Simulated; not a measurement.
# Zone-centre vibrations of CaSe

A single layer of CaSe with a square cell, 3.1 Å from its lowest to its highest nuclei; a = 4.065 Å in the plane. The modes were computed with PBEsol by linear response (a plane-wave cutoff of 420 eV and 8 × 8 × 1 k-points). Each line is drawn with a width of 10 cm⁻¹, chosen for the plot; the lines are those of transverse modes.

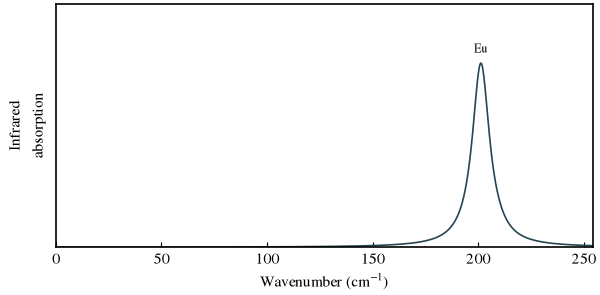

The primitive cell has four atoms, so there are 9 optical modes at the zone centre; they fall on six frequencies. In the infrared spectrum the Eu mode at 201.3 cm⁻¹ stands out.

```
frequency (cm⁻¹)  modes  symmetry  infrared (strongest = 100)
            71.3      2        Eg                           0
           110.5      1       A1g                           0
           169.2      1       A1g                           0
           201.3      2        Eu                         100
           205.2      2        Eg                           0
           209.2      1       A2u                         1.1
```

Cost of the run (DFPT phonons, PBEsol, CaSe, 4 atoms, k-mesh 8×8×1, cutoff 420 eV): 2.3 min of wall time on 4 threads of Arm Neoverse V2, shared host.
